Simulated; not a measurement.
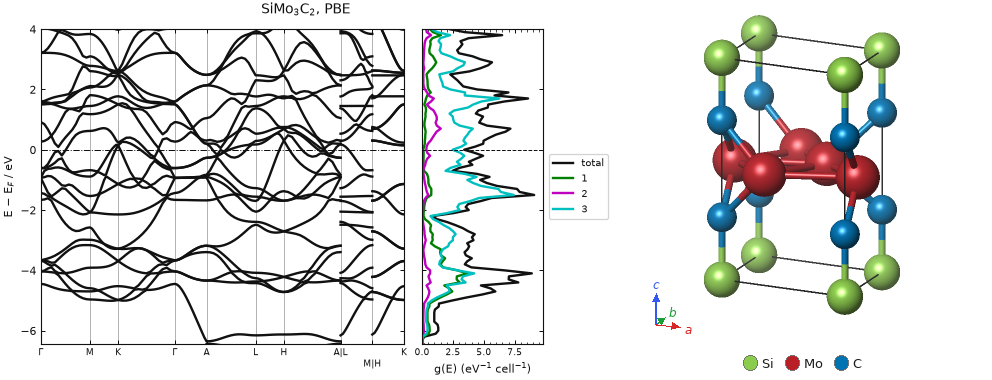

Band structure and density of states, beside the structure. Energies are counted from the Fermi level. The partial curves are projected on Löwdin-orthogonalised atomic shells.

The material is SiMo3C2, space group P-62m (No. 189), 6 atoms in the cell.

Computed with an electronic-structure code: DFT PBE, scalar-relativistic, plane waves, PAW, no spin polarisation, 12×12×6 k mesh, 420 eV cutoff, Gaussian smearing of 0.1 eV.

Q: The numbered curves are projections. Which is which? The candidates: C 2p, Mo 4d, Si 3p.

A: 1 is C 2p; 2 is Si 3p; 3 is Mo 4d.

Q: Does this material conduct, going by its bands?

A: A metal: 4 bands cross the Fermi level along this path.

The structure is an invented one, so it need not be a known or stable phase.

The PBE single point behind this (6 atoms in its input) needed 2.7 min (wall time) on one thread of Arm Neoverse V2, with a peak memory of 0.67 GiB. The host was shared, so the time is rough. The program was a development build.
